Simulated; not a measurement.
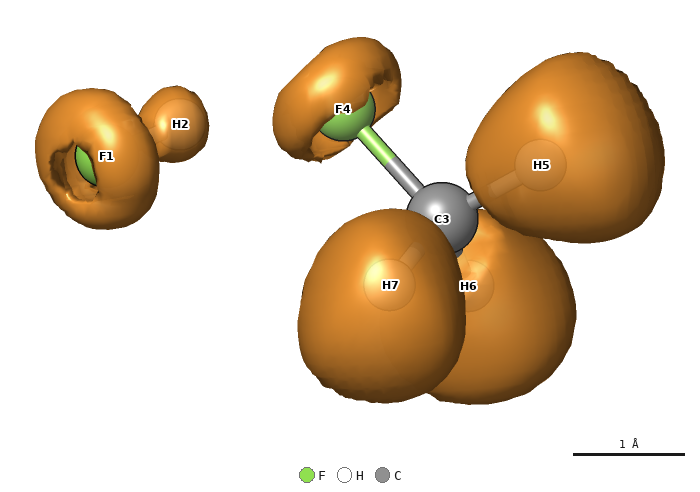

*HF···CH3F (SMILES F.CF). Isosurface of the ELF at 0.85 (orange), seen at an oblique angle. Core shells and regions of very low density are left out.*

Geometry: PBE0-D4/def2-TZVP.

Theory: RKS PBE0-D4/def2-TZVPPD.

```csv
atom,x (Å),y (Å),z (Å)
F,0.6861,0.0723,-2.3195
H,0.8226,-0.2906,-1.4736
C,-0.3574,0.0834,0.7887
F,0.6801,-0.6546,0.2192
H,0.0627,0.7027,1.5809
H,-1.0887,-0.6162,1.1926
H,-0.8053,0.7032,0.0117
```

**Where are the electrons localised?**

The ELF exceeds this value in four regions around hydrogen nuclei and two regions wrapped around F (its lone pairs, merged into a ring or cap).

Values along some short contacts:
F4···H2 (1.74 Å): the ELF dips to about 0.10 between them; by its geometry a hydrogen bond between the two molecules, with no shared pair. C–F (1.39 Å): the ELF peaks at about 0.80 between the atoms; a shared but strongly polarised pair.

Timing: the PBE0-D4/def2-TZVPPD run behind this (7 atoms in its input) took 3 s (wall time) on 2 threads (processor not recorded). The command was `dft run in.yaml --threads 2 --pin off --events-out ev --progress --plain --max-ram 5222MiB`. The program was a development build.
